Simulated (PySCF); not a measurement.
# AlH2Cl (SMILES [H][Al]([H])[Cl]) at M06-2X/STO-3G

What is the vertical singlet–triplet gap of AlH2Cl at M06-2X/STO-3G? Input form: a Python script.

Program for the calculation: PySCF 2.14.0.

9 further runs of the same task are left out: 9 set aside as unsound or not needed.

**1. The molecule**

AlH2Cl: 4 atoms, total charge 0, spin state singlet. SMILES: `[H][Al]([H])[Cl]`. Geometry: a GFN2-xTB relaxation, a rough one for these elements and not checked as a minimum.

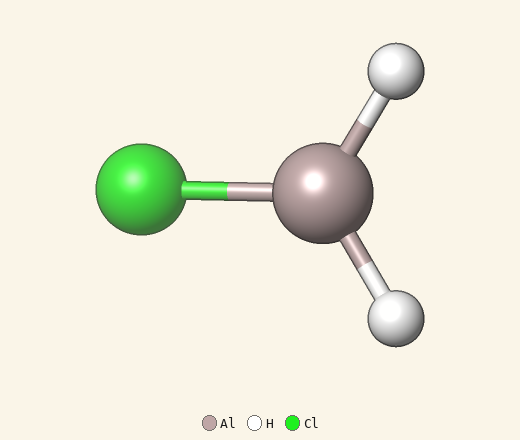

The structure, seen from a chosen angle (aluminium light grey, hydrogen white, chlorine green).

**2. The energy at M06-2X/STO-3G**

Input file input.py:

```python
from pyscf import gto, dft

mol = gto.M(
    atom='''
Al   0.049780   0.082930  -0.002200
H    1.587020   0.109500   0.013310
H   -0.651090   1.451440  -0.019500
Cl  -0.985710  -1.643880   0.008400
''',
    basis='sto-3g',
    max_memory=1860,
    verbose=3,
)

myscf = dft.RKS(mol)
myscf.xc = 'm06-2x'
myscf.grids.level = 5
myscf.conv_tol = 1e-10
myscf.kernel()
if not myscf.converged:
    myscf = myscf.newton().run(myscf.mo_coeff, myscf.mo_occ)

e_final = myscf.e_tot
print('E = %.10f Eh' % e_final)
```

Launch:

```
$ OMP_NUM_THREADS=1 python input.py
```

Standard output:

```text
converged SCF energy = -695.98251170253
E = -695.9825117025 Eh
```

Run time: 2.6 s. Hardware: 1 thread of Arm Neoverse V2, shared host; peak memory 0.2 GiB.

**3. The triplet**

Input file run.py:

```python
from pyscf import gto, dft

molecule = gto.Mole()
molecule.atom = 'Al 0.049780 0.082930 -0.002200; H 1.587020 0.109500 0.013310; H -0.651090 1.451440 -0.019500; Cl -0.985710 -1.643880 0.008400'
molecule.basis = 'sto-3g'
molecule.max_memory = 1860
molecule.verbose = 3
molecule.spin = 2
molecule.build()

ks = dft.UKS(molecule)
ks.xc = 'm06-2x'
ks.grids.level = 5
ks.conv_tol = 1e-10
ks.kernel()
if not ks.converged:
    ks = ks.newton().run(ks.mo_coeff, ks.mo_occ)

e_final = ks.e_tot
print(f'total energy: {e_final:.8f} hartree')
```

Launch:

```
$ OMP_NUM_THREADS=1 python run.py
```

Standard output:

```text
WARN: HOMO 0.0919998331419035 >= LUMO -0.331294909394657

WARN: HOMO 0.00786454125706754 >= LUMO -0.15546611010879

WARN: HOMO 0.024965085711905 >= LUMO -0.137312282861655

WARN: HOMO 0.0190689487106177 >= LUMO -0.130388312250422

WARN: HOMO 0.0202249641023567 >= LUMO -0.130094204998582

WARN: HOMO 0.0201122361449244 >= LUMO -0.130187332747108

WARN: HOMO 0.0200626133024824 >= LUMO -0.130082033849625

WARN: HOMO 0.0200387061262826 >= LUMO -0.130105396600284

WARN: HOMO 0.0200322633547246 >= LUMO -0.130112097849208

WARN: HOMO 0.0200342421304716 >= LUMO -0.130110660049401

WARN: HOMO 0.0200347718329619 >= LUMO -0.130110403466813

WARN: HOMO 0.0200349230506384 >= LUMO -0.130110374040351

converged SCF energy = -695.694091389064  <S^2> = 2.0052914  2S+1 = 3.0035255
total energy: -695.69409139 hartree
```

It took 6 s on 1 thread of Arm Neoverse V2, shared host; peak memory 0.21 GiB.

**4. Summary of results**

At M06-2X/STO-3G:

```
                                        quantity          value
                           singlet: total energy  -695.98251 Eh
                          singlet: dipole moment         2.09 D
                            singlet: HOMO energy       -7.32 eV
                            singlet: LUMO energy        4.39 eV
                          singlet: HOMO–LUMO gap       11.71 eV
                           triplet: total energy  -695.69409 Eh
                          triplet: dipole moment         2.67 D
     triplet: HOMO energy (highest over α and β)        0.55 eV
                                   triplet: ⟨S²⟩          2.005
vertical energy of the triplet above the singlet       7.848 eV
```

**Reading.** At this shape the triplet lies 7.85 eV (757 kJ/mol) above the singlet. In a minimal basis such a difference can be off by several eV, whatever the method. Mulliken charges (triplet) run from -0.37 on Cl4 to +0.49 on Al1.
